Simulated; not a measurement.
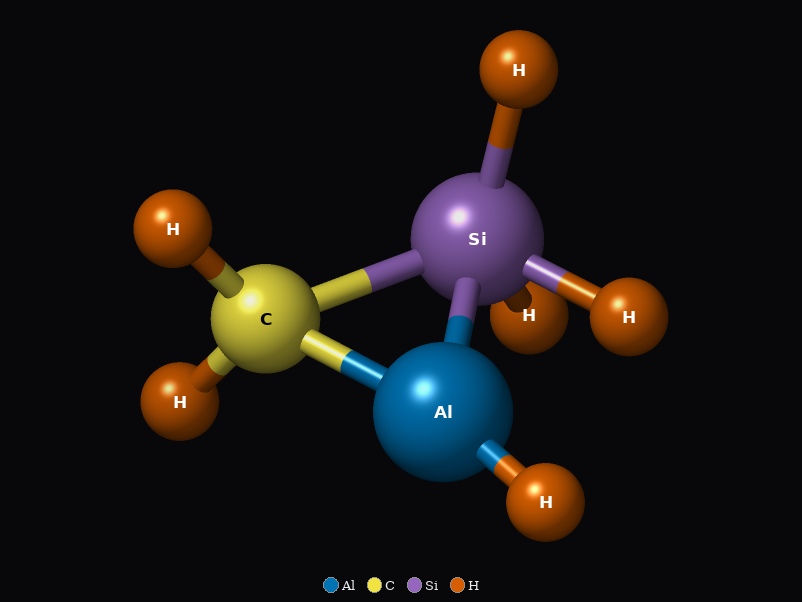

The structure as it stands in the input.

Input file:

```yaml
crystal:
  periodic: [false, false, false]
  atoms:
    - {symbol: Al, position_ang: [-0.347122, 0.653721, -0.781648]}
    - {symbol: C, position_ang: [1.101905, 0.369569, 0.045535]}
    - {symbol: Si, position_ang: [-0.316794, -0.633224, 0.512014]}
    - {symbol: H, position_ang: [-1.552461, -0.401612, -0.179606]}
    - {symbol: H, position_ang: [-1.241424, 1.072020, -1.536241]}
    - {symbol: H, position_ang: [2.006492, -0.123633, -0.525421]}
    - {symbol: H, position_ang: [1.511249, 1.186889, 0.788537]}
    - {symbol: H, position_ang: [-0.231657, -1.990398, -0.094782]}
    - {symbol: H, position_ang: [-0.930188, -0.133332, 1.771611]}
basis:
  gaussian: {orbitals: def2-SVP}
total_charge: 1
hamiltonian: {xc: pbe, dispersion: d4}
relax: {f_tol: 0.03, max_steps: 250}
```

Command:

```sh
dft run in.yaml --threads 2 --pin off --events-out ev --progress --plain --max-ram 4352MiB
```

Result (its end):

```
895 factors; their error is unknown
mean field -15586.40376820 eV, -572.7897736373 hartree, gradient 1.9e-5 eV, S^2 0.000000; 1 other end points of the search recorded, 0 dependent functions left out
the calculation of the forces begins
reference -15586.40380836 eV, -572.7897751134 hartree; 19, 19 occupied and 61, 61 virtual orbitals, 895 factors
Total energy: -15586.54281826 eV, -572.7948836329 hartree
Atom 0 at    -0.402003     0.975386    -1.123217 Å, force    -0.008018     0.006192    -0.009120 eV/Å
Atom 1 at     1.026637     0.365561     0.021284 Å, force    -0.004816    -0.007833     0.006169 eV/Å
Atom 2 at    -0.240609    -0.845765     0.752430 Å, force     0.011569    -0.000328     0.004355 eV/Å
Atom 3 at    -1.456367    -0.344156    -0.202582 Å, force    -0.008013    -0.001467    -0.001701 eV/Å
Atom 4 at    -1.353293     1.664340    -2.167622 Å, force     0.005442    -0.003210     0.005380 eV/Å
Atom 5 at     1.885760    -0.114790    -0.493295 Å, force     0.001650     0.005679     0.003771 eV/Å
Atom 6 at     1.421620     1.114648     0.739987 Å, force     0.004869    -0.002642    -0.004521 eV/Å
Atom 7 at    -0.112366    -2.280036     0.359839 Å, force    -0.001842     0.003242    -0.000580 eV/Å
Atom 8 at    -0.769379    -0.535187     2.113173 Å, force    -0.000842     0.000367    -0.003752 eV/Å
Dipole moment:    -0.052047     0.243711    -0.262230 e Å
```

Cost: the run behind this (9 atoms in its input) took 13 s (wall time) on 2 threads of Arm Neoverse V1. The host was shared with other jobs. The program was a development build.
